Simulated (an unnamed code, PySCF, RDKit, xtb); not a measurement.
# Which structure has the formula C3H8OZn?, part 2 of 3

Only the formula C3H8OZn is given. Aim: find the structure of lowest free energy at 298.15 K, then its properties.

xtb, the unnamed code and PySCF; isolated molecules. The steps go on from the part before.

## Step 6: The relaxed candidates

```csv
label,spin,r2SCAN-D4/def2-SVP (kcal/mol),"B3LYP/6-31G*, relaxed (kcal/mol)",time,note
c792a,singlet,0.0,0.0,1.7 min,
c439a,singlet,6.4,9.6,99 s,
c062b,singlet,8.9,12.7,59 s,
c062a,singlet,12.5,14.3,43 s,
c413b,singlet,14.6,27.0,28 s,
c820b,singlet,14.7,27.0,58 s,same minimum as c413b
```

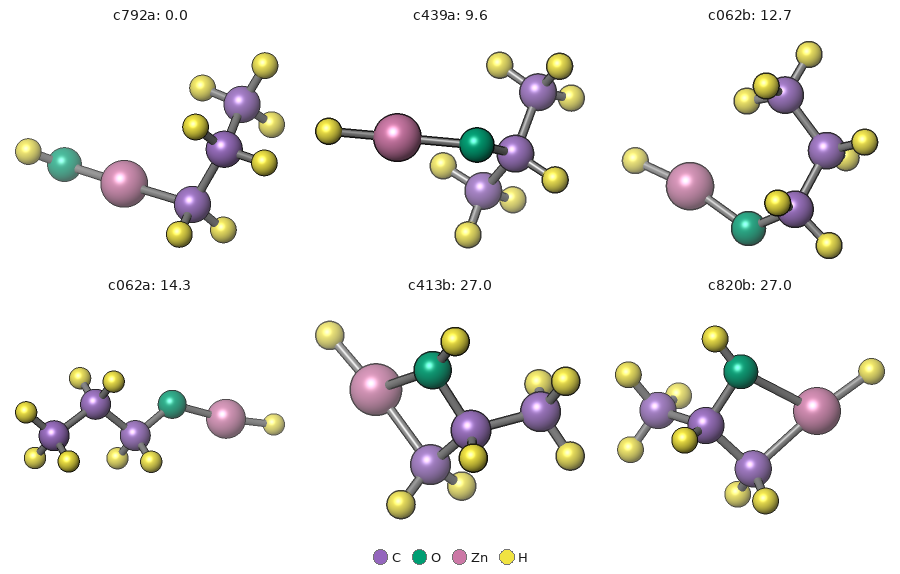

The relaxed structures, with energies at B3LYP/6-31G* in kcal/mol.

## Step 7: Vibrations and thermal terms

The lowest few in one piece go on as finalists (c062a, c413b drop out). Harmonic vibrations at B3LYP/6-31G* test each finalist and give the zero-point energy and the thermal terms. The first, c792a:

input.yaml reads:

```yaml
basis:
  gaussian:
    orbitals: 6-31G_st_-spherical.json
crystal:
  periodic: [false, false, false]
  atoms:
    - symbol: C
      position_ang: [-1.064619, -0.894253, 0.272237]
    - symbol: C
      position_ang: [-2.083368, 0.249594, 0.282140]
    - symbol: C
      position_ang: [-1.431590, 1.641767, 0.248890]
    - symbol: O
      position_ang: [1.072148, 2.067305, 2.909450]
    - symbol: Zn
      position_ang: [-0.173825, 1.886617, 1.671251]
    - symbol: H
      position_ang: [-1.549529, -1.876917, 0.286243]
    - symbol: H
      position_ang: [-0.426284, -0.847865, -0.619006]
    - symbol: H
      position_ang: [-0.404350, -0.835944, 1.149926]
    - symbol: H
      position_ang: [-2.718461, 0.156059, 1.174021]
    - symbol: H
      position_ang: [-2.758148, 0.132462, -0.579021]
    - symbol: H
      position_ang: [-0.911604, 1.783974, -0.708975]
    - symbol: H
      position_ang: [-2.199618, 2.424374, 0.292948]
    - symbol: H
      position_ang: [0.757532, 2.215931, 3.812482]
hamiltonian:
  xc: {name: B3LYP}
scf:
  lower_state_search: off
phonons: {}
```

The basis set 6-31G* is read from a file made from the Basis Set Exchange's data (not shown).

Launch:

```console
dft run input.yaml --threads 2 --pin off --max-ram 4350MiB --events-out events.jsonl --progress --plain --runs-dir runs
```

Output (excerpt; [...] marks lines left out):

```text
Warning: RAYON_NUM_THREADS=2 ignored (pool sized by the plan → 2); use --threads N
Functional definition: B3LYP
  name "B3LYP"
[...]
1251 factors; integrals over basis functions are off by at most 4.0e-4 eV
[...]
mean field -53701.31625132 eV, -1973.4869721766 hartree, gradient 1.9e-6 eV, S^2 0.000000; 0 other end points of the search recorded, 0 dependent functions left out
[...]
Atom 12 at     0.757532     2.215931     3.812482 Å, force     0.001382    -0.000423    -0.002652 eV/Å
Dipole moment:    -0.399531    -0.017257     0.005335 e Å
Vibrations: 55.58 78.40 107.33 139.05 198.18 273.70 384.98 553.04 683.23 719.20 749.36 819.16 883.57 1012.33 1043.81 1078.06 1220.48 1248.61 1327.24 1385.56 1438.37 1476.68 1518.57 1527.36 1538.52 3014.04 3022.92 3033.24 3048.61 3078.11 3088.62 3112.75 3788.56 cm⁻¹, zero-point energy 2.891757 eV
Checks for a lower state left out: stability, starts, cluster_reference, orbital_swaps, neighbouring_geometries, increment
```

Run time: 4 min. Hardware: 2 threads of Arm Neoverse V1, shared host.

## Step 8: Zero-point energy and free-energy terms

At 298.15 K and 1 atm, ideal gas, rigid rotor and harmonic oscillator:

```csv
label,SMILES,spin,point group,lowest mode (cm⁻¹),zero-point (kcal/mol),G − E (kcal/mol)
c792a,CC[CH2][Zn][OH],singlet,C1,56,66.7,45.3
c439a,CC(C)[O][ZnH],singlet,C1,26,65.4,44.5
c062b,CCC[O][ZnH],singlet,C1,54,65.9,45.2
```

Chiral structures get −RT ln 2 for their mirror image.

## Step 9: Last filter: a higher level

Each finalist gets a single point at CCSD(T)/def2-SVP + MP2/def2-TZVPP - MP2/def2-SVP.

c792a, CCSD(T)/def2-SVP:

input.yaml reads:

```yaml
crystal:
  periodic: [false, false, false]
  atoms:
    - {symbol: C, position_ang: [-1.064619, -0.894253, 0.272237]}
    - {symbol: C, position_ang: [-2.083368, 0.249594, 0.282140]}
    - {symbol: C, position_ang: [-1.431590, 1.641767, 0.248890]}
    - {symbol: O, position_ang: [1.072148, 2.067305, 2.909450]}
    - {symbol: Zn, position_ang: [-0.173825, 1.886617, 1.671251]}
    - {symbol: H, position_ang: [-1.549529, -1.876917, 0.286243]}
    - {symbol: H, position_ang: [-0.426284, -0.847865, -0.619006]}
    - {symbol: H, position_ang: [-0.404350, -0.835944, 1.149926]}
    - {symbol: H, position_ang: [-2.718461, 0.156059, 1.174021]}
    - {symbol: H, position_ang: [-2.758148, 0.132462, -0.579021]}
    - {symbol: H, position_ang: [-0.911604, 1.783974, -0.708975]}
    - {symbol: H, position_ang: [-2.199618, 2.424374, 0.292948]}
    - {symbol: H, position_ang: [0.757532, 2.215931, 3.812482]}
basis:
  gaussian: {orbitals: def2-SVP}
correlation: {method: ccsd_t, frozen_orbitals: {H: 0, C: 1, O: 1, Zn: 5}}
```

Launch:

```console
dft run input.yaml --threads 2 --pin off --max-ram 4350MiB --events-out events.jsonl --progress --plain --runs-dir runs
```

Output (excerpt; [...] marks lines left out):

```text
Warning: RAYON_NUM_THREADS=2 ignored (pool sized by the plan → 2); use --threads N
Functional definition: HF
  name "HF"
[...]
1282 factors; integrals over basis functions are off by at most 1.5e-3 eV
[...]
mean field -53621.00240638 eV, -1970.5354928138 hartree, gradient 1.2e-6 eV, S^2 0.000000; 0 other end points of the search recorded, 0 dependent functions left out
9 core orbitals not correlated: weight in the atoms' cores, before any rotation towards them, 1.000 or more for the frozen orbitals, at most 0.000 for the correlated occupied ones
reference -53621.00240638 eV, -1970.5354928138 hartree; 23, 23 occupied and 95, 95 virtual orbitals, 1282 factors
second order -27.39147936 eV of doubles, -0.00000000 eV of singles
cycle   1  -26.96475102 eV  change    4.3e-1 eV  update   1.3e-1
[...]
cycle   9  -27.90010127 eV  change    7.8e-6 eV  update   4.3e-5
perturbative correction -0.79400058 eV, -0.0291789830 hartree
Total energy: -53649.69650823 eV, -1971.5899816070 hartree
```

Run time: 43 s. Hardware: 2 threads of Arm Neoverse V1, shared host; peak memory 0.95 GiB.

## Step 10: c792a at MP2/def2-TZVPP

input.yaml reads:

```yaml
crystal:
  periodic: [false, false, false]
  atoms:
    - symbol: C
      position_ang: [-1.064619, -0.894253, 0.272237]
    - symbol: C
      position_ang: [-2.083368, 0.249594, 0.282140]
    - symbol: C
      position_ang: [-1.431590, 1.641767, 0.248890]
    - symbol: O
      position_ang: [1.072148, 2.067305, 2.909450]
    - symbol: Zn
      position_ang: [-0.173825, 1.886617, 1.671251]
    - symbol: H
      position_ang: [-1.549529, -1.876917, 0.286243]
    - symbol: H
      position_ang: [-0.426284, -0.847865, -0.619006]
    - symbol: H
      position_ang: [-0.404350, -0.835944, 1.149926]
    - symbol: H
      position_ang: [-2.718461, 0.156059, 1.174021]
    - symbol: H
      position_ang: [-2.758148, 0.132462, -0.579021]
    - symbol: H
      position_ang: [-0.911604, 1.783974, -0.708975]
    - symbol: H
      position_ang: [-2.199618, 2.424374, 0.292948]
    - symbol: H
      position_ang: [0.757532, 2.215931, 3.812482]
basis:
  gaussian: {orbitals: def2-TZVPP}
total_charge: 0
correlation: {method: mp2, frozen_orbitals: {H: 0, C: 1, O: 1, Zn: 5}}
```

Launch:

```console
dft run input.yaml --threads 2 --pin off --max-ram 4350MiB --events-out events.jsonl --progress --plain --runs-dir runs
```

Output (excerpt; [...] marks lines left out):

```text
Warning: RAYON_NUM_THREADS=2 ignored (pool sized by the plan → 2); use --threads N
Functional definition: HF
  name "HF"
[...]
1828 factors; integrals over basis functions are off by at most 9.9e-4 eV
[...]
mean field -53633.85188446 eV, -1971.0077024236 hartree, gradient 2.4e-6 eV, S^2 0.000000; 0 other end points of the search recorded, 0 dependent functions left out
9 core orbitals not correlated: weight in the atoms' cores, before any rotation towards them, 1.000 or more for the frozen orbitals, at most 0.000 for the correlated occupied ones
reference -53633.85188446 eV, -1971.0077024236 hartree; 23, 23 occupied and 268, 268 virtual orbitals, 1828 factors
second order -44.28632389 eV of doubles, -0.00000000 eV of singles
Total energy: -53678.13820836 eV, -1972.6351948083 hartree
```

Run time: 12 s. Hardware: 2 threads of Arm Neoverse V1, shared host; peak memory 0.89 GiB.

## Step 11: c439a at CCSD(T)/def2-SVP

input.yaml reads:

```yaml
crystal:
  periodic: [false, false, false]
  atoms:
    - {symbol: C, position_ang: [-1.748303, 2.141167, 0.333823]}
    - {symbol: C, position_ang: [-2.168670, 0.736105, 0.779349]}
    - {symbol: C, position_ang: [-1.981253, -0.295183, -0.337526]}
    - {symbol: O, position_ang: [-1.468861, 0.339106, 1.940664]}
    - {symbol: Zn, position_ang: [0.181795, 0.830480, 2.287338]}
    - {symbol: H, position_ang: [-1.903587, 2.862217, 1.144954]}
    - {symbol: H, position_ang: [-2.308102, 2.487993, -0.542893]}
    - {symbol: H, position_ang: [-0.679566, 2.144626, 0.065313]}
    - {symbol: H, position_ang: [-3.238351, 0.766786, 1.041738]}
    - {symbol: H, position_ang: [-2.589801, -0.053752, -1.217718]}
    - {symbol: H, position_ang: [-0.928057, -0.332818, -0.648328]}
    - {symbol: H, position_ang: [-2.264389, -1.290558, 0.019159]}
    - {symbol: H, position_ang: [1.584861, 1.173013, 2.748027]}
basis:
  gaussian: {orbitals: def2-SVP}
correlation: {method: ccsd_t, frozen_orbitals: {H: 0, C: 1, O: 1, Zn: 5}}
```

Launch:

```console
dft run input.yaml --threads 2 --pin off --max-ram 4350MiB --events-out events.jsonl --progress --plain --runs-dir runs
```

Output (excerpt; [...] marks lines left out):

```text
Warning: RAYON_NUM_THREADS=2 ignored (pool sized by the plan → 2); use --threads N
Functional definition: HF
  name "HF"
[...]
1281 factors; integrals over basis functions are off by at most 1.2e-3 eV
[...]
mean field -53620.93639328 eV, -1970.5330668770 hartree, gradient 1.8e-6 eV, S^2 0.000000; 0 other end points of the search recorded, 0 dependent functions left out
9 core orbitals not correlated: weight in the atoms' cores, before any rotation towards them, 1.000 or more for the frozen orbitals, at most 0.000 for the correlated occupied ones
reference -53620.93639328 eV, -1970.5330668770 hartree; 23, 23 occupied and 95, 95 virtual orbitals, 1281 factors
second order -27.16301040 eV of doubles, -0.00000000 eV of singles
cycle   1  -26.79086926 eV  change    3.7e-1 eV  update   1.4e-1
[...]
cycle   9  -27.76739121 eV  change   -1.3e-5 eV  update   4.4e-5
perturbative correction -0.80700768 eV, -0.0296569851 hartree
Total energy: -53649.51079217 eV, -1971.5831566677 hartree
```

It took 44 s on 2 threads of Arm Neoverse V1, shared host; peak memory 0.95 GiB.

## Step 12: Free energies and the winner

Energies in kcal/mol from c792a; G adds the thermal terms to the CCSD(T)/def2-SVP + MP2/def2-TZVPP - MP2/def2-SVP energy. The columns left of the relaxed level are at the tight-binding geometries.

```csv
label,SMILES,spin,GFN2-xTB,HF/STO-3G,r2SCAN-D4/def2-SVP,B3LYP/6-31G*,HF/def2-SVP,MP2/def2-SVP,CCSD(T)/def2-SVP + MP2/def2-TZVPP - MP2/def2-SVP,G,share at equilibrium,T1
c792a,CC[CH2][Zn][OH],singlet,0.0,0.0,0.0,0.0,0.0,0.0,0.0,0.0,100.0 %,0.012
c439a,CC(C)[O][ZnH],singlet,-19.4,-8.4,6.4,9.6,1.5,6.8,11.1,10.3,< 0.1 %,0.013
c062b,CCC[O][ZnH],singlet,-16.1,-0.5,8.9,12.7,5.4,11.2,15.5,15.4,< 0.1 %,0.013
```

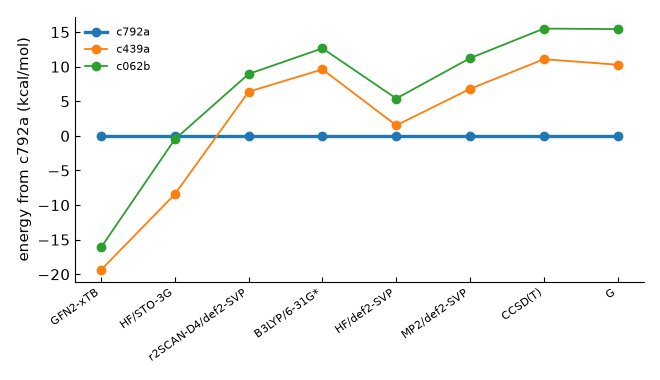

The finalists at each level, measured from c792a.

Lowest found: c792a, `CC[CH2][Zn][OH]`, a singlet of point group C1. Bond lengths: C1–C2 1.532 Å, C2–C3 1.538 Å, C3–Zn5 1.914 Å, O4–Zn5 1.766 Å, C1–H6 1.096 Å, C1–H7 1.097 Å, C1–H8 1.100 Å, C2–H9 1.099 Å, C2–H10 1.100 Å, C3–H11 1.099 Å, C3–H12 1.097 Å, O4–H13 0.968 Å. Some angles: C1–C2–C3 113.2°, C2–C3–Zn5 112.2°, C3–Zn5–O4 176.0°, C1–C2–H9 109.0°, C1–C2–H10 108.9°, C3–C2–H9 109.9°, C3–C2–H10 109.8°, C2–C1–H6 112.0°, C2–C1–H7 111.1°, C2–C1–H8 110.8°.

```xyz
13

C    -1.0646   -0.8943    0.2722
C    -2.0834    0.2496    0.2821
C    -1.4316    1.6418    0.2489
O     1.0721    2.0673    2.9095
Zn   -0.1738    1.8866    1.6713
H    -1.5495   -1.8769    0.2862
H    -0.4263   -0.8479   -0.6190
H    -0.4043   -0.8359    1.1499
H    -2.7185    0.1561    1.1740
H    -2.7581    0.1325   -0.5790
H    -0.9116    1.7840   -0.7090
H    -2.1996    2.4244    0.2929
H     0.7575    2.2159    3.8125
```

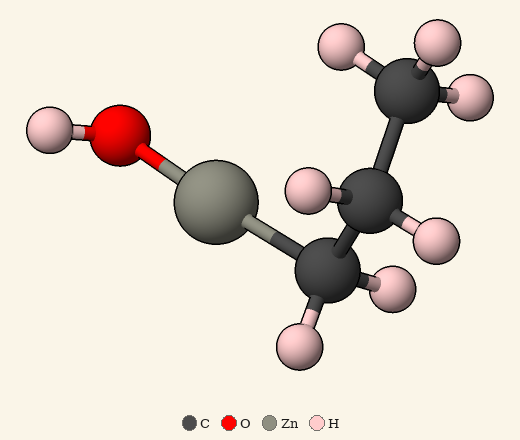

The lowest structure found, seen from a chosen angle (carbon dark grey, oxygen red, zinc grey, hydrogen pink).

## Step 13: Density, orbitals and dipole (PBE0/def2-SVPD)

input.yaml reads:

```yaml
crystal:
  periodic: [false, false, false]
  atoms:
    - {symbol: C, position_ang: [-1.064619, -0.894253, 0.272237]}
    - {symbol: C, position_ang: [-2.083368, 0.249594, 0.282140]}
    - {symbol: C, position_ang: [-1.431590, 1.641767, 0.248890]}
    - {symbol: O, position_ang: [1.072148, 2.067305, 2.909450]}
    - {symbol: Zn, position_ang: [-0.173825, 1.886617, 1.671251]}
    - {symbol: H, position_ang: [-1.549529, -1.876917, 0.286243]}
    - {symbol: H, position_ang: [-0.426284, -0.847865, -0.619006]}
    - {symbol: H, position_ang: [-0.404350, -0.835944, 1.149926]}
    - {symbol: H, position_ang: [-2.718461, 0.156059, 1.174021]}
    - {symbol: H, position_ang: [-2.758148, 0.132462, -0.579021]}
    - {symbol: H, position_ang: [-0.911604, 1.783974, -0.708975]}
    - {symbol: H, position_ang: [-2.199618, 2.424374, 0.292948]}
    - {symbol: H, position_ang: [0.757532, 2.215931, 3.812482]}
basis:
  gaussian:
    orbitals: def2-SVPD
output: {forces: true, orbitals: {seedname: orbitals}}
hamiltonian:
  xc: {name: PBE0}
```

Launch:

```console
dft run input.yaml --threads 2 --pin off --max-ram 4350MiB --events-out events.jsonl --progress --plain --runs-dir runs
```

Output (excerpt; [...] marks lines left out):

```text
Warning: RAYON_NUM_THREADS=2 ignored (pool sized by the plan → 2); use --threads N
Functional definition: PBE0
  name "PBE0"
[...]
1774 factors; integrals over basis functions are off by at most 1.1e-3 eV
[...]
mean field -53685.90379371 eV, -1972.9205748062 hartree, gradient 1.9e-5 eV, S^2 0.000000; 0 other end points of the search recorded, 0 dependent functions left out
[...]
Atom 8 at    -2.718461     0.156059     1.174021 Å, force    -0.065204    -0.019687     0.071866 eV/Å
Atom 9 at    -2.758148     0.132462    -0.579021 Å, force    -0.072324    -0.016738    -0.076929 eV/Å
Atom 10 at    -0.911604     1.783974    -0.708975 Å, force     0.101791     0.032119    -0.113556 eV/Å
Atom 11 at    -2.199618     2.424374     0.292948 Å, force    -0.101691     0.116874     0.015424 eV/Å
Atom 12 at     0.757532     2.215931     3.812482 Å, force     0.249544    -0.050129    -0.316506 eV/Å
Dipole moment:    -0.425967    -0.021248    -0.066543 e Å
```

Wall time 7.8 s (2 threads of Arm Neoverse V1, shared host); peak memory 0.56 GiB.

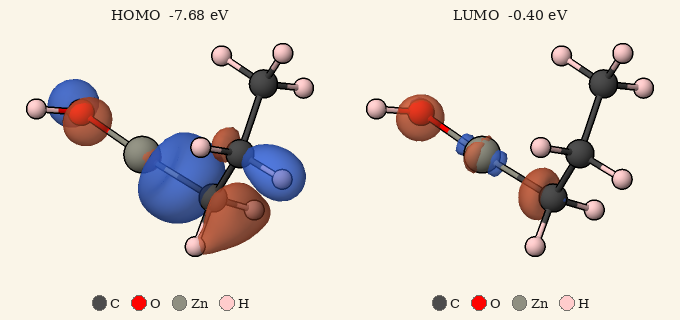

Frontier orbitals of this run, surfaces at ±0.2 Å^-3/2.

## Step 14: Frequencies after a tight-binding relaxation (GFN2-xTB)

start.xyz reads:

```xyz
13
c792a
C     -1.064619    -0.894253     0.272237
C     -2.083368     0.249594     0.282140
C     -1.431590     1.641767     0.248890
O      1.072148     2.067305     2.909450
Zn    -0.173825     1.886617     1.671251
H     -1.549529    -1.876917     0.286243
H     -0.426284    -0.847865    -0.619006
H     -0.404350    -0.835944     1.149926
H     -2.718461     0.156059     1.174021
H     -2.758148     0.132462    -0.579021
H     -0.911604     1.783974    -0.708975
H     -2.199618     2.424374     0.292948
H      0.757532     2.215931     3.812482
```

Launch:

```console
xtb start.xyz --gfn 2 --ohess tight
```

Output (excerpt; [...] marks lines left out):

```text
[...]
         ::                     SUMMARY                     ::
         :::::::::::::::::::::::::::::::::::::::::::::::::::::
         :: total energy             -15.093241985328 Eh    ::
         :: gradient norm              0.000136945879 Eh/a0 ::
         :: HOMO-LUMO gap              4.215908369111 eV    ::
         ::.................................................::
         :: SCC energy               -15.263310634972 Eh    ::
         :: -> isotropic ES            0.085983402612 Eh    ::
         :: -> anisotropic ES          0.000950321558 Eh    ::
         :: -> anisotropic XC          0.005902758390 Eh    ::
         :: -> dispersion             -0.006616201900 Eh    ::
         :: repulsion energy           0.170068649644 Eh    ::
         :: add. restraining           0.000000000000 Eh    ::
         :: total charge               0.000000000000 e     ::
         :::::::::::::::::::::::::::::::::::::::::::::::::::::
[...]
          | TOTAL ENERGY              -15.093241985325 Eh   |
          | TOTAL ENTHALPY            -14.980816040536 Eh   |
          | TOTAL FREE ENERGY         -15.023062359139 Eh   |
          | GRADIENT NORM               0.000136814126 Eh/α |
[...]
```

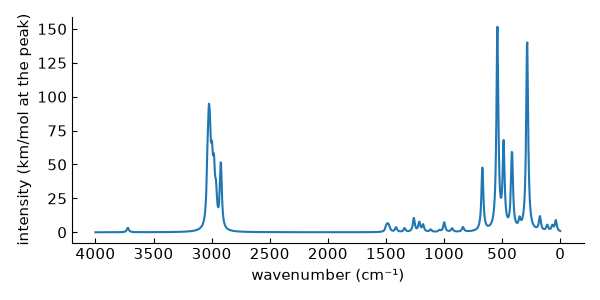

Harmonic infrared spectrum, unscaled, lines broadened by 10 cm⁻¹.

(Part 2 of 3 ends here.)
